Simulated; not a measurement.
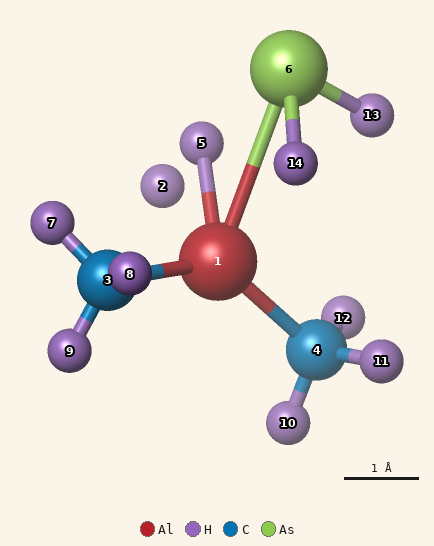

*The input geometry (ball-and-stick view, seen at a tilt; atoms are numbered from 1 in the order of the input). Sticks mark near contacts.*

Bond lengths as drawn: Al–As 2.80 Å, Al–C 1.97 to 1.98 Å, Al–H 1.88 Å, As–H 1.52 to 1.59 Å and C–H 1.09 to 1.10 Å.

# Geometry relaxation of C$_{2}$H$_{10}$AlAs (part 1 of 2)

C$_{2}$H$_{10}$AlAs, computed with RKS PBE0-D4/def2-SVP.

The input holds or restrains some coordinates. It belongs to a series of runs on one base structure; here: pulled along the bonds that form and break, towards end A. Figures and captions count atoms from 1; the log counts them from 0 in places.

What the program printed
```
The last accepted step is kept in [file] (removed where the run ends without a failure and the disk answers)
Engine: dft, aarch64-unknown-linux-gnu
Functional definition: PBE0
  parameter a = 0.25
  parameter kappa = 0.804
  parameter beta = 0.06672455060314922
  exchange = (1 - a)*pbe_x(kappa = kappa, mu = beta*pi^2/3) + a*exact_x
  correlation = pbe_c(beta = beta)
1382 factors; integrals over basis functions are off by at most 3.9e-4 eV
mean field evaluation 1: about -69640.9527 eV, gradient 5.9e1 eV
mean field evaluation 2: about -69638.1156 eV, gradient 6.4e1 eV
mean field evaluation 4: about -69649.5265 eV, gradient 2.2e0 eV
mean field evaluation 8: about -69649.5503 eV, gradient 6.0e-2 eV
mean field evaluation 16: about -69649.5503 eV, gradient 2.3e-5 eV
mean field -69649.55029495 eV, -2559.5737631788 hartree, gradient 2.3e-5 eV, S^2 0.000000; 0 other end points of the search recorded, 0 dependent functions left out
the calculation of the forces begins
reference -69649.55032632 eV, -2559.5737643313 hartree; 34, 34 occupied and 94, 94 virtual orbitals, 1382 factors
relax step   1: F+E_penalty+E_count = -69649.80913984 eV  Δ(F+E_penalty+E_count) = +0.000e0 eV  max|allowed force component| = 1.147e0 eV/Å  E_restraint = 32.07020873 eV  max|allowed force component, restraints' pulls added| = 2.968e1 eV/Å  Δτ_max = 0.0000 Å  (26 SCF iters, accepted)
  distance Al 0 - As 5 = 2.8039 Å
  distance H 4 - H 1 = 0.9879 Å
  distance Al 0 - H 1 = 2.0034 Å
  distance H 4 - As 5 = 1.9822 Å
these checks for a lower state are left out or cut short: starts, cluster_reference, orbital_swaps, neighbouring_geometries, increment
1382 factors; integrals over basis functions are off by at most 5.9e-4 eV
mean field -69649.45094109 eV, -2559.5701119915 hartree, gradient 4.3e-5 eV, S^2 0.000000; 0 other end points of the search recorded, 0 dependent functions left out
[... from here on the field's lines of each further geometry are left out, up to the last ...]
relax step   2: F+E_penalty+E_count = -69649.70052827 eV  Δ(F+E_penalty+E_count) = +1.086e-1 eV  max|allowed force component| = 2.405e0 eV/Å  E_restraint = 17.14233854 eV  max|allowed force component, restraints' pulls added| = 2.031e1 eV/Å  Δτ_max = 0.1949 Å  (29 SCF iters, accepted)
relax step   3: F+E_penalty+E_count = -69649.89276041 eV  Δ(F+E_penalty+E_count) = -1.922e-1 eV  max|allowed force component| = 3.213e0 eV/Å  E_restraint = 6.85895303 eV  max|allowed force component, restraints' pulls added| = 1.150e1 eV/Å  Δτ_max = 0.1949 Å  (28 SCF iters, accepted)
relax step   4: F+E_penalty+E_count = -69650.04595917 eV  Δ(F+E_penalty+E_count) = -1.532e-1 eV  max|allowed force component| = 3.235e0 eV/Å  E_restraint = 1.28072450 eV  max|allowed force component, restraints' pulls added| = 4.077e0 eV/Å  Δτ_max = 0.1914 Å  (27 SCF iters, accepted)
relax step   5: F+E_penalty+E_count = -69650.34047182 eV  Δ(F+E_penalty+E_count) = -2.945e-1 eV  max|allowed force component| = 1.062e0 eV/Å  E_restraint = 0.13334634 eV  max|allowed force component, restraints' pulls added| = 5.331e-1 eV/Å  Δτ_max = 0.1945 Å  (26 SCF iters, accepted)
relax step   6: F+E_penalty+E_count = -69650.52246936 eV  Δ(F+E_penalty+E_count) = -1.820e-1 eV  max|allowed force component| = 7.452e-1 eV/Å  E_restraint = 0.07362973 eV  max|allowed force component, restraints' pulls added| = 8.125e-1 eV/Å  Δτ_max = 0.1999 Å  (26 SCF iters, accepted)
relax step   7: F+E_penalty+E_count = -69650.56884260 eV  Δ(F+E_penalty+E_count) = -4.637e-2 eV  max|allowed force component| = 5.517e-1 eV/Å  E_restraint = 0.02274351 eV  max|allowed force component, restraints' pulls added| = 3.753e-1 eV/Å  Δτ_max = 0.1963 Å  (25 SCF iters, accepted)
relax step   8: F+E_penalty+E_count = -69650.58418847 eV  Δ(F+E_penalty+E_count) = -1.535e-2 eV  max|allowed force component| = 5.993e-1 eV/Å  E_restraint = 0.01597894 eV  max|allowed force component, restraints' pulls added| = 2.243e-1 eV/Å  Δτ_max = 0.0749 Å  (24 SCF iters, accepted)
the calculation of the forces begins
reference -69650.37816676 eV, -2559.6041869064 hartree; 34, 34 occupied and 94, 94 virtual orbitals, 1382 factors
relax step   9: F+E_penalty+E_count = -69650.59780907 eV  Δ(F+E_penalty+E_count) = -1.362e-2 eV  max|allowed force component| = 5.984e-1 eV/Å  E_restraint = 0.01603077 eV  max|allowed force component, restraints' pulls added| = 9.389e-2 eV/Å  Δτ_max = 0.1423 Å  (24 SCF iters, accepted)
```

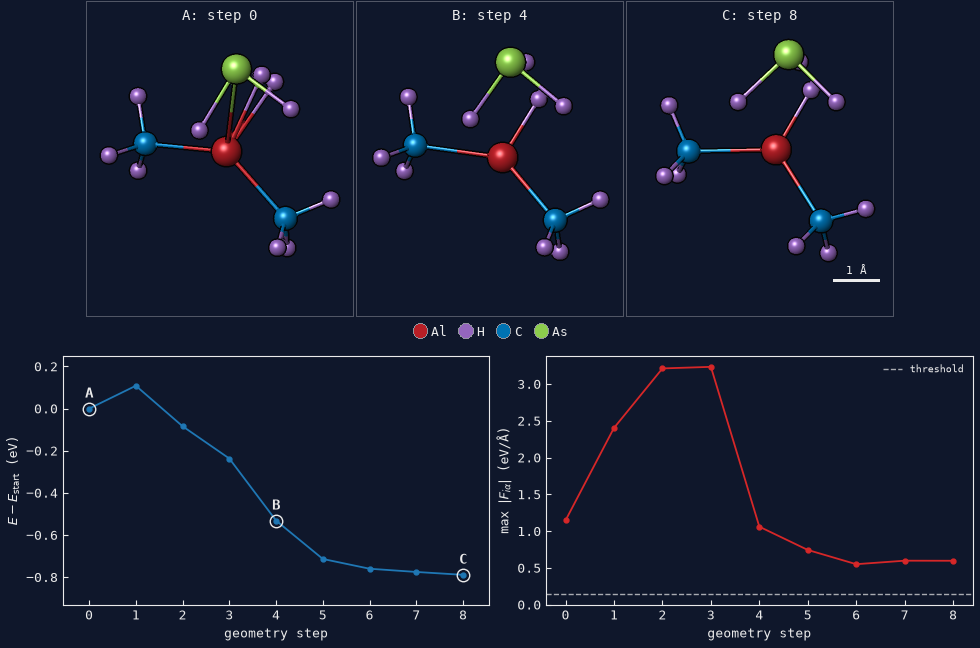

*Frames of the restrained relaxation (ball-and-stick view, seen at an oblique angle) above the curves, on which the letters mark them (the first geometry is step 0 here and step 1 in the log).*

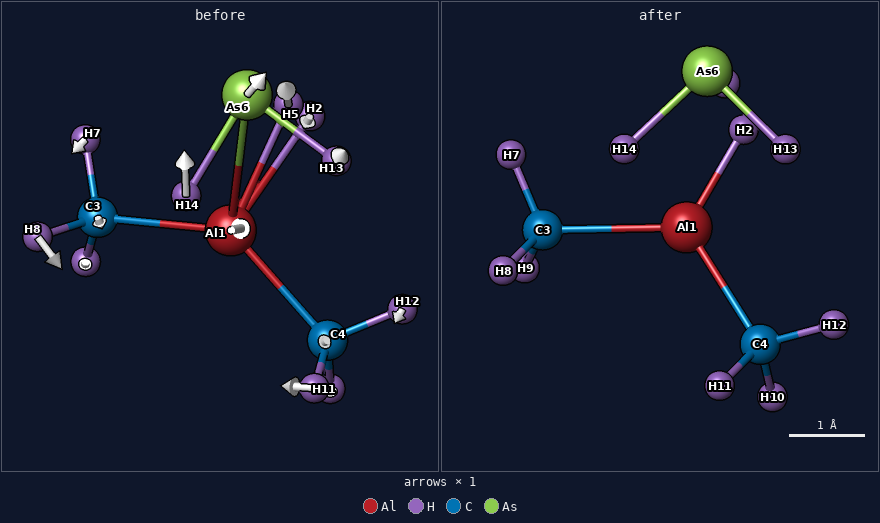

*Before (left) and after (right) the restrained relaxation, at one scale (ball-and-stick view, seen at an oblique angle). The white arrows give the displacements, at true length.*

The energy falls by 0.789 eV in 8 geometry steps. The largest force component goes from 1.1 to 0.6 eV/Å. The atom that moves furthest after the best rigid fit is H14 (0.76 Å). Largest moves by element: H 0.76 Å, Al 0.69 Å, As 0.49 Å, C 0.23 Å. Distances before and after: Al1–As6 2.804 → 3.695 Å, Al1–H5 1.878 → 2.531 Å, H5–As6 1.982 → 1.516 Å, Al1–H2 2.003 → 1.546 Å. New bonds form: Al1–H2 (2.00 → 1.55 Å), H5–As6 (1.98 → 1.52 Å). Among the angles that change: H2–Al1–C4 104.6° → 119.2°, H2–Al1–C3 105.7° → 118.7°, C3–Al1–C4 134.3° → 122.1°. (Atoms are counted from 1 in the order of the input.)

```
  distance Al 0 - As 5 = 3.6952 Å
  distance H 4 - H 1 = 1.9310 Å
  distance Al 0 - H 1 = 1.5460 Å
  distance H 4 - As 5 = 1.5157 Å
1382 factors; integrals over basis functions are off by at most 7.2e-4 eV
mean field -69650.37813567 eV, -2559.6041857638 hartree, gradient 7.3e-5 eV, S^2 0.000000; 1 other end points of the search recorded, 0 dependent functions left out
the calculation of the forces begins
reference -69650.37816676 eV, -2559.6041869064 hartree; 34, 34 occupied and 94, 94 virtual orbitals, 1382 factors
Total energy: -69650.59784016 eV, -2559.6122597549 hartree
Atom 0 at    -0.566057     0.643638     0.205616 Å, force     0.459660    -0.233163     0.445837 eV/Å
Atom 1 at    -1.383847     0.900028    -1.081136 Å, force    -0.598359     0.345440    -0.455407 eV/Å
Atom 2 at     0.990957     1.776068     0.571154 Å, force    -0.030881     0.006171     0.017802 eV/Å
Atom 3 at    -1.115611    -0.794844     1.415725 Å, force     0.004154     0.031146     0.005277 eV/Å
Atom 4 at    -0.295303    -0.306563    -2.124250 Å, force    -0.128290     0.158834     0.022651 eV/Å
Atom 5 at     0.636411    -1.385662    -2.638785 Å, force     0.260454    -0.268489    -0.020745 eV/Å
Atom 6 at     1.318642     2.332188    -0.320968 Å, force     0.029158     0.010298    -0.006088 eV/Å
Atom 7 at     1.849067     1.200865     0.955626 Å, force     0.012415    -0.008200     0.001442 eV/Å
Atom 8 at     0.748781     2.526063     1.345689 Å, force     0.002855     0.002530    -0.000172 eV/Å
Atom 9 at    -1.653992    -0.388270     2.290389 Å, force    -0.009376    -0.002645     0.002314 eV/Å
Atom 10 at    -0.252196    -1.352418     1.813918 Å, force     0.008226    -0.013344     0.005113 eV/Å
Atom 11 at    -1.792015    -1.510694     0.923643 Å, force    -0.014697    -0.031149     0.012209 eV/Å
Atom 12 at    -0.107037    -2.471379    -1.867066 Å, force     0.007155     0.004591    -0.001898 eV/Å
Atom 13 at     1.622201    -1.168920    -1.489554 Å, force    -0.002472    -0.002020    -0.028335 eV/Å
Dipole moment:     0.025094    -0.031589     0.136214 e Å
```

Trajectory as extended XYZ (Å, eV, eV/Å), 9 frames, from step=1 to step=9
```
14
Properties=species:S:1:pos:R:3:forces:R:3 step=1 energy=-69649.80914
Al   -0.0625    0.1889    0.1009   -0.4029   0.1241  -0.7306
H    -1.3586    0.7362   -1.3254    0.5268  -0.1426   0.6492
C     1.1132    1.7487    0.3824   -0.2282  -0.2730  -0.2363
C    -1.1076   -0.9852    1.2978    0.1507   0.1088  -0.4107
H    -0.6541    0.1421   -1.6812   -0.5342   0.4512   0.0992
As    0.7530   -1.1424   -2.2282    0.4062   0.1457   1.1471
H     1.1063    2.3706   -0.5219    0.0011   0.0892  -0.1844
H     2.1592    1.4693    0.5577    0.1618  -0.1882   0.0232
H     0.8214    2.3994    1.2120   -0.2172   0.0555   0.2337
H    -1.5583   -0.4645    2.1491   -0.0193   0.2768   0.1360
H    -0.5235   -1.8162    1.7125    0.2185  -0.0993  -0.0006
H    -1.9345   -1.4364    0.7336   -0.1023  -0.0692  -0.1196
H    -0.1552   -2.1939   -1.6124   -0.1263  -0.2658  -0.1021
H     1.4012   -1.0165   -0.7769    0.1654  -0.2131  -0.5041
14
Properties=species:S:1:pos:R:3:forces:R:3 step=2 energy=-69649.70053
Al   -0.1624    0.2830    0.1556   -0.8486   0.3708  -1.3146
H    -1.3903    0.7888   -1.2125    0.8580  -0.2940   0.9654
C     1.1120    1.7508    0.3825    0.0944  -0.1999  -0.0868
C    -1.1101   -0.9851    1.2986    0.2039  -0.1828  -0.1122
H    -0.5149    0.0216   -1.7451    0.3217  -0.2350  -0.3488
As    0.7515   -1.1689   -2.3189   -0.2246   0.4800   2.4046
H     1.1063    2.3713   -0.5232   -0.0550   0.0719  -0.1533
H     2.1594    1.4672    0.5576    0.0455  -0.1770   0.0559
H     0.8206    2.4004    1.2135   -0.1422   0.1601   0.2341
H    -1.5589   -0.4633    2.1505   -0.1022   0.1951   0.2022
H    -0.5215   -1.8162    1.7118    0.1844  -0.0032   0.0100
H    -1.9354   -1.4369    0.7328   -0.1062  -0.0093  -0.1187
H    -0.1548   -2.1944   -1.6151    0.0373  -0.1364  -0.4050
H     1.3984   -1.0181   -0.7881   -0.2665  -0.0402  -1.3329
14
Properties=species:S:1:pos:R:3:forces:R:3 step=3 energy=-69649.89276
Al   -0.2739    0.3845    0.2056   -0.7783   0.3253  -1.5022
H    -1.4041    0.8370   -1.0784    0.6348  -0.1102   1.0296
C     1.1132    1.7503    0.3830    0.0891  -0.0952   0.0460
C    -1.1093   -0.9873    1.2997    0.1270  -0.1760   0.0861
H    -0.3923   -0.0959   -1.8407    0.7388  -0.5205  -0.7584
As    0.7563   -1.1995   -2.3884   -0.5070   0.5959   3.2131
H     1.1054    2.3715   -0.5240   -0.0782   0.0474  -0.0966
H     2.1598    1.4650    0.5586   -0.0051  -0.2208   0.0892
H     0.8203    2.4023    1.2152   -0.0259   0.2369   0.1946
H    -1.5601   -0.4628    2.1524   -0.1625   0.0570   0.2392
H    -0.5191   -1.8162    1.7123    0.2228   0.0398   0.0230
H    -1.9360   -1.4365    0.7319   -0.0873   0.0298  -0.0891
H    -0.1535   -2.1956   -1.6213    0.1733  -0.1209  -0.6079
H     1.3933   -1.0167   -0.8059   -0.3413  -0.0885  -1.8666
```

The PBE0-D4/def2-SVP relaxation behind this (14 atoms in its input) took 37 s of wall time on 4 threads of Arm Neoverse N1, with a peak memory of 0.34 GiB. Command: `dft run input.yaml --threads 4 --pin off --max-ram 5120MiB --backend cpu --events-out ev --progress --plain --runs-dir out`. The host was shared with other jobs. The program was a development build.
